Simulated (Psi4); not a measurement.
# revPBE/6-31G(d) (spherical functions) run of C2H6AlN (SMILES CC#[N+][AlH3-])

What is the energy change on altering one bond length of C2H6AlN at revPBE/6-31G* (spherical functions)? 

Program for the calculation: Psi4 1.11.

13 further runs of the same task are left out: 10 that didn't finish, 3 set aside as unsound or not needed.

## Step 1: Starting point

C2H6AlN has 10 atoms, charge 0, and is taken as a singlet. SMILES: `CC#[N+][AlH3-]`. Geometry: relaxed at PBE0-D4/def2-TZVP.

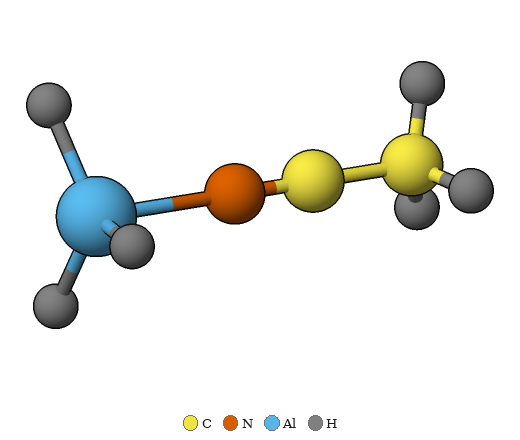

The structure, seen from a chosen angle (carbon yellow, nitrogen orange, aluminium blue, hydrogen grey).

## Step 2: Energy and forces at revPBE/6-31G(d) (spherical functions)

input.in reads:

```
memory 2.2 GB

molecule system {
  0 1
  C     -0.999500     1.544300    -1.216600
  C     -0.344500     0.533500    -0.424400
  N      0.175300    -0.267700     0.204000
  Al     1.099600    -1.682300     1.317900
  H     -1.498900     2.258500    -0.560000
  H     -1.738400     1.077100    -1.869700
  H     -0.261100     2.069000    -1.825000
  H      0.538100    -2.991100     0.588600
  H      0.491000    -1.317100     2.752000
  H      2.621300    -1.275300     1.036200
  symmetry c1
}

set basis 6-31G*
set puream true
set e_convergence 1e-09
set d_convergence 1e-08
set scf_type pk
set dft_radial_points 99
set dft_spherical_points 590

E, wfn = gradient('revpbe', return_wfn=True)
oeprop(wfn, 'MULLIKEN_CHARGES', 'MAYER_INDICES', 'DIPOLE')
```

On the command line:

```bash
psi4 -n 1 input.in input.out
```

input.out:

```text
Psi4 1.11 release

gradient() will perform analytic gradient computation.

   => Loading Basis Set <=

    Name: 6-31G*
    Role: ORBITAL
    Keyword: BASIS

         ---------------------------------------------------------
                                   SCF
                              RKS Reference
                        1 Threads,   2098 MiB Core
         ---------------------------------------------------------

  ==> Geometry <==

    Molecular point group: c1
    Full point group: C1

    Geometry (in Angstrom), charge = 0, multiplicity = 1:

       Center              X                  Y                   Z               Mass
    ------------   -----------------  -----------------  -----------------  -----------------
         C           -1.226847216157     1.887617310527    -1.481927854805    12.000000000000
         C           -0.571847216157     0.876817310527    -0.689727854805    12.000000000000
         N           -0.052047216157     0.075617310527    -0.061327854805    14.003074004430
         AL           0.872252783843    -1.338982689473     1.052572145195    26.981538530000
         H           -1.726247216157     2.601817310527    -0.825327854805     1.007825032230
         H           -1.965747216157     1.420417310527    -2.135027854805     1.007825032230
         H           -0.488447216157     2.412317310527    -2.090327854805     1.007825032230
         H            0.310752783843    -2.647782689473     0.323272145195     1.007825032230
         H            0.263652783843    -0.973782689473     2.486672145195     1.007825032230
         H            2.393952783843    -0.931982689473     0.770872145195     1.007825032230

  Running in c1 symmetry.

  Rotational constants: A =      1.57019  B =      0.06664  C =      0.06664 [cm^-1]
  Rotational constants: A =  47073.08934  B =   1997.95666  C =   1997.95173 [MHz]
  Nuclear repulsion =  131.584283528494694

  Charge       = 0
  Multiplicity = 1
  Electrons    = 38
  Nalpha       = 19
  Nbeta        = 19

  ==> Algorithm <==

  SCF Algorithm Type is PK.
  DIIS enabled.
  MOM disabled.
  Fractional occupation disabled.
  Guess Type is SAD.
  Energy threshold   = 1.00e-09
  Density threshold  = 1.00e-08
  Integral threshold = 1.00e-12

  ==> Primary Basis <==

  Basis Set: 6-31G*
    Blend: 6-31G*
    Number of shells: 38
    Number of basis functions: 72
    Number of Cartesian functions: 76
    Spherical Harmonics?: true
    Max angular momentum: 2

  ==> DFT Potential <==

   => LibXC <=

    Version 7.1.2

   => Composite Functional: REVPBE <=

    revPBE GGA Exchange-Correlation Functional

    Deriv               =              1
    GGA                 =           TRUE
    Meta                =          FALSE

    Exchange Hybrid     =          FALSE
    MP2 Hybrid          =          FALSE

   => Exchange Functionals <=

    1.0000   XC_GGA_X_PBE_R

   => Correlation Functionals <=

    1.0000     XC_GGA_C_PBE

   => LibXC Density Thresholds  <==

    XC_GGA_C_PBE:  1.00E-12
    XC_GGA_X_PBE_R:  1.00E-15

   => Molecular Quadrature <=

    Radial Scheme          =       TREUTLER
    Pruning Scheme         =           NONE
    Nuclear Scheme         =       TREUTLER

    Blocking Scheme        =         OCTREE
    BS radius alpha        =              1
    Pruning alpha          =              1
    Radial Points          =             99
    Spherical Points       =            590
    Total Points           =         556600
    Total Blocks           =           3958
    Max Points             =            256
    Max Functions          =             71
    Weights Tolerance      =       1.00E-15

  ==> Integral Setup <==

  Using in-core PK algorithm.
   Calculation information:
      Number of atoms:                  10
      Number of AO shells:              38
      Number of primitives:             96
      Number of atomic orbitals:        76
      Number of basis functions:        72

      Integral cutoff                 1.00e-12
      Number of threads:                 1

  Performing in-core PK
  Using 6909012 doubles for integral storage.
  We computed 234588 shell quartets total.
  Whereas there are 274911 unique shell quartets.

  ==> DiskJK: Disk-Based J/K Matrices <==

    J tasked:                  Yes
    K tasked:                   No
    wK tasked:                  No
    Memory [MiB]:              644
    Schwarz Cutoff:          1E-12

  Cached 100.0% of DFT collocation blocks in 0.907 [GiB].

  Minimum eigenvalue in the overlap matrix is 1.3850445596E-03.
  Reciprocal condition number of the overlap matrix is 2.9843172623E-04.
    Using symmetric orthogonalization.

  ==> Pre-Iterations <==

  SCF Guess: Superposition of Atomic Densities via on-the-fly atomic UHF (no occupation information).

   -------------------------
    Irrep   Nso     Nmo
   -------------------------
     A         72      72
   -------------------------
    Total      72      72
   -------------------------

  ==> Iterations <==

                        Total Energy        Delta E     RMS |[F,P]|

   @RKS iter SAD:  -376.15281611296041   -3.76153e+02   0.00000e+00
   @RKS iter   1:  -376.56631499935827   -4.13499e-01   1.04469e-02 DIIS/ADIIS
   @RKS iter   2:  -375.86351847442967    7.02797e-01   1.86998e-02 DIIS/ADIIS
   @RKS iter   3:  -376.75985452899545   -8.96336e-01   6.44381e-03 DIIS/ADIIS
   @RKS iter   4:  -376.86229505210974   -1.02441e-01   1.24182e-03 DIIS/ADIIS
   @RKS iter   5:  -376.86633432082726   -4.03927e-03   2.89180e-04 DIIS/ADIIS
   @RKS iter   6:  -376.86661007723291   -2.75756e-04   5.16449e-05 DIIS
   @RKS iter   7:  -376.86661773854928   -7.66132e-06   1.59337e-05 DIIS
   @RKS iter   8:  -376.86661869398728   -9.55438e-07   1.12995e-06 DIIS
   @RKS iter   9:  -376.86661869992292   -5.93565e-09   2.11157e-07 DIIS
   @RKS iter  10:  -376.86661870005469   -1.31763e-10   2.69359e-08 DIIS
   @RKS iter  11:  -376.86661870005685   -2.16005e-12   7.24905e-09 DIIS
  Energy and wave function converged.

  ==> Post-Iterations <==

   Electrons on quadrature grid:
      Ntotal   =   38.0000001240 ; deviation = 1.240e-07

    Orbital Energies [Eh]
    ---------------------

    Doubly Occupied:

       1A    -55.337630     2A    -14.075657     3A    -10.013261
       4A     -9.988645     5A     -3.879372     6A     -2.481008
       7A     -2.474277     8A     -2.474275     9A     -0.897945
      10A     -0.755966    11A     -0.516191    12A     -0.459903
      13A     -0.459885    14A     -0.450596    15A     -0.357134
      16A     -0.357130    17A     -0.295733    18A     -0.215905
      19A     -0.215895

    Virtual:

      20A     -0.057226    21A     -0.057219    22A      0.009759
      23A      0.043375    24A      0.086957    25A      0.086977
      26A      0.098825    27A      0.098842    28A      0.108265
      29A      0.126102    30A      0.159288    31A      0.218302
      32A      0.218323    33A      0.225367    34A      0.285424
      35A      0.438853    36A      0.438881    37A      0.490337
      38A      0.490347    39A      0.556396    40A      0.556411
      41A      0.559409    42A      0.616554    43A      0.616583
      44A      0.657041    45A      0.729956    46A      0.744979
      47A      0.745022    48A      0.814188    49A      0.868975
      50A      0.868982    51A      0.968219    52A      1.042748
      53A      1.067146    54A      1.067219    55A      1.296564
      56A      1.305382    57A      1.305419    58A      1.379640
      59A      1.379661    60A      1.399820    61A      1.552348
      62A      1.764121    63A      1.764253    64A      1.823960
      65A      1.824171    66A      2.093404    67A      2.093463
      68A      2.093868    69A      2.621951    70A      2.621963
      71A      2.808715    72A      3.157287

    Final Occupation by Irrep:
              A
    DOCC [    19 ]
    NA   [    19 ]
    NB   [    19 ]

  @RKS Final Energy:  -376.86661870005685

   => Energetics <=

    Nuclear Repulsion Energy =            131.5842835284946943
    One-Electron Energy =                -777.8374321919833392
    Two-Electron Energy =                 307.8754162484304402
    DFT Exchange-Correlation Energy =     -38.4888862849986424
    Empirical Dispersion Energy =           0.0000000000000000
    VV10 Nonlocal Energy =                  0.0000000000000000
    Total Energy =                       -376.8666187000568470

Computation Completed

Properties will be evaluated at   0.000000,   0.000000,   0.000000 [a0]

Properties computed using the SCF density matrix

 Multipole Moments:

 ------------------------------------------------------------------------------------
     Multipole            Electronic (a.u.)      Nuclear  (a.u.)        Total (a.u.)
 ------------------------------------------------------------------------------------

 L = 1.  Multiply by 2.5417464519 to convert [e a0] to [Debye]
 Dipole X            :          0.4959355           -1.9450842           -1.4491487
 Dipole Y            :         -0.7782478            3.0049627            2.2267150
 Dipole Z            :          0.6045324           -2.3539534           -1.7494210
 Magnitude           :                                                    3.1810007

 ------------------------------------------------------------------------------------

	total time  =         11 seconds =       0.18 minutes

         ------------------------------------------------------------
                                   SCF GRAD
         ------------------------------------------------------------

  ==> Geometry <==

    Molecular point group: c1
    Full point group: C1

    Geometry (in Angstrom), charge = 0, multiplicity = 1:

       Center              X                  Y                   Z               Mass
    ------------   -----------------  -----------------  -----------------  -----------------
         C           -1.226847216157     1.887617310527    -1.481927854805    12.000000000000
         C           -0.571847216157     0.876817310527    -0.689727854805    12.000000000000
         N           -0.052047216157     0.075617310527    -0.061327854805    14.003074004430
         AL           0.872252783843    -1.338982689473     1.052572145195    26.981538530000
         H           -1.726247216157     2.601817310527    -0.825327854805     1.007825032230
         H           -1.965747216157     1.420417310527    -2.135027854805     1.007825032230
         H           -0.488447216157     2.412317310527    -2.090327854805     1.007825032230
         H            0.310752783843    -2.647782689473     0.323272145195     1.007825032230
         H            0.263652783843    -0.973782689473     2.486672145195     1.007825032230
         H            2.393952783843    -0.931982689473     0.770872145195     1.007825032230

  Nuclear repulsion =  131.584283528494694

  ==> Basis Set <==

  Basis Set: 6-31G*
    Blend: 6-31G*
    Number of shells: 38
    Number of basis functions: 72
    Number of Cartesian functions: 76
    Spherical Harmonics?: true
    Max angular momentum: 2

  ==> DirectJKGrad: Integral-Direct SCF Gradients <==

    Gradient:                    1
    J tasked:                  Yes
    K tasked:                   No
    wK tasked:                  No
    Integrals threads:           1
    Schwarz Cutoff:          1E-12

  ==> DFT Potential <==

   => LibXC <=

    Version 7.1.2

   => Composite Functional: REVPBE <=

    revPBE GGA Exchange-Correlation Functional

    Deriv               =              1
    GGA                 =           TRUE
    Meta                =          FALSE

    Exchange Hybrid     =          FALSE
    MP2 Hybrid          =          FALSE

   => Exchange Functionals <=

    1.0000   XC_GGA_X_PBE_R

   => Correlation Functionals <=

    1.0000     XC_GGA_C_PBE

   => LibXC Density Thresholds  <==

    XC_GGA_C_PBE:  1.00E-12
    XC_GGA_X_PBE_R:  1.00E-15

   => Molecular Quadrature <=

    Radial Scheme          =       TREUTLER
    Pruning Scheme         =           NONE
    Nuclear Scheme         =       TREUTLER

    Blocking Scheme        =         OCTREE
    BS radius alpha        =              1
    Pruning alpha          =              1
    Radial Points          =             99
    Spherical Points       =            590
    Total Points           =         556600
    Total Blocks           =           3958
    Max Points             =            256
    Max Functions          =             71
    Weights Tolerance      =       1.00E-15

  -Total Gradient:
     Atom            X                  Y                   Z
    ------   -----------------  -----------------  -----------------
       1        0.000837058796    -0.001225052477     0.001039688644
       2        0.022766348456    -0.035079198846     0.027511517478
       3       -0.026184812802     0.040328637363    -0.031643605060
       4       -0.001379311884     0.002106060452    -0.001658986083
       5        0.004029624433    -0.005822934156    -0.003832259938
       6        0.005642336853     0.002311217718     0.005172926424
       7       -0.004500894533    -0.004511605562     0.004883803716
       8        0.001698696036     0.004130273603     0.002202086849
       9        0.001837168900    -0.001056380088    -0.004489120127
      10       -0.004744222604    -0.001183290965     0.000815760212

	total time  =          3 seconds =       0.05 minutes

Properties will be evaluated at   0.000000,   0.000000,   0.000000 [a0]
OEProp: No title given, name of density matrix used for the following properties is 'SCF density'

 Multipole Moments:

 ------------------------------------------------------------------------------------
     Multipole            Electronic (a.u.)      Nuclear  (a.u.)        Total (a.u.)
 ------------------------------------------------------------------------------------

 L = 1.  Multiply by 2.5417464519 to convert [e a0] to [Debye]
 Dipole X            :          0.4959355           -1.9450842           -1.4491487
 Dipole Y            :         -0.7782478            3.0049627            2.2267150
 Dipole Z            :          0.6045324           -2.3539534           -1.7494210
 Magnitude           :                                                    3.1810007

 ------------------------------------------------------------------------------------
  Mulliken Charges: (a.u.)
   Center  Symbol    Alpha    Beta     Spin     Total
       1     C     3.27869  3.27869  0.00000 -0.55739
       2     C     2.81952  2.81952  0.00000  0.36096
       3     N     3.64755  3.64755  0.00000 -0.29510
       4    AL     6.42866  6.42866  0.00000  0.14268
       5     H     0.37760  0.37760  0.00000  0.24480
       6     H     0.37762  0.37762  0.00000  0.24475
       7     H     0.37760  0.37760  0.00000  0.24481
       8     H     0.56423  0.56423  0.00000 -0.12846
       9     H     0.56426  0.56426  0.00000 -0.12851
      10     H     0.56427  0.56427  0.00000 -0.12855

   Total alpha = 19.00000, Total beta = 19.00000, Total charge =  0.00000

  Mayer Bond Indices:

  Irrep: 1 Size: 10 x 10

                 1                   2                   3                   4                   5

    1     0.00000000000000     1.06175325437092     0.02247539847179     0.00481434914440     0.89718461177527
    2     1.06175325437092     0.00000000000000     2.59325704245581     0.02914841207071    -0.00164451585826
    3     0.02247539847179     2.59325704245581     0.00000000000000     0.47484435450289     0.02209418465402
    4     0.00481434914440     0.02914841207071     0.47484435450289     0.00000000000000     0.00053171001277
    5     0.89718461177527    -0.00164451585826     0.02209418465402     0.00053171001277     0.00000000000000
    6     0.89720765813990    -0.00163951678387     0.02209899815781     0.00052915036378    -0.00901156431655
    7     0.89717841766361    -0.00164766628605     0.02209743090620     0.00053297223182    -0.00901100133665
    8     0.00050340215387     0.01687649903440     0.00515430538934     0.93341357458867     0.00037775204253
    9     0.00050462398311     0.01693095031623     0.00517481222240     0.93330728797921     0.00139940025272
   10     0.00050523824209     0.01696955188728     0.00518897542516     0.93323262259290     0.00008746031248

                 6                   7                   8                   9                  10

    1     0.89720765813990     0.89717841766361     0.00050340215387     0.00050462398311     0.00050523824209
    2    -0.00163951678387    -0.00164766628605     0.01687649903440     0.01693095031623     0.01696955188728
    3     0.02209899815781     0.02209743090620     0.00515430538934     0.00517481222240     0.00518897542516
    4     0.00052915036378     0.00053297223182     0.93341357458867     0.93330728797921     0.93323262259290
    5    -0.00901156431655    -0.00901100133665     0.00037775204253     0.00139940025272     0.00008746031248
    6     0.00000000000000    -0.00901300729334     0.00139365859405     0.00008851991070     0.00037972054143
    7    -0.00901300729334     0.00000000000000     0.00008731912418     0.00037702672648     0.00140246931808
    8     0.00139365859405     0.00008731912418     0.00000000000000     0.00723738393696     0.00724042718032
    9     0.00008851991070     0.00037702672648     0.00723738393696     0.00000000000000     0.00724685882630
   10     0.00037972054143     0.00140246931808     0.00724042718032     0.00724685882630     0.00000000000000

  Atomic Valences:

 #  #
 Irrep: 1
      1:    3.782126953944959
      2:    3.730004011207160
      3:    3.172385502185405
      4:    3.310354433487146
      5:    0.902008037538332
      6:    0.902033617313905
      7:    0.902003961054343
      8:    0.972284322044312
      9:    0.972266864154108
     10:    0.972253324326038

    Psi4 run time: 0:00:14.13
```

It took 16 s on 1 thread of Intel Xeon 6975P-C (Granite Rapids), shared host; peak memory 1.2 GiB.

(Part 1 of 2 ends here.)
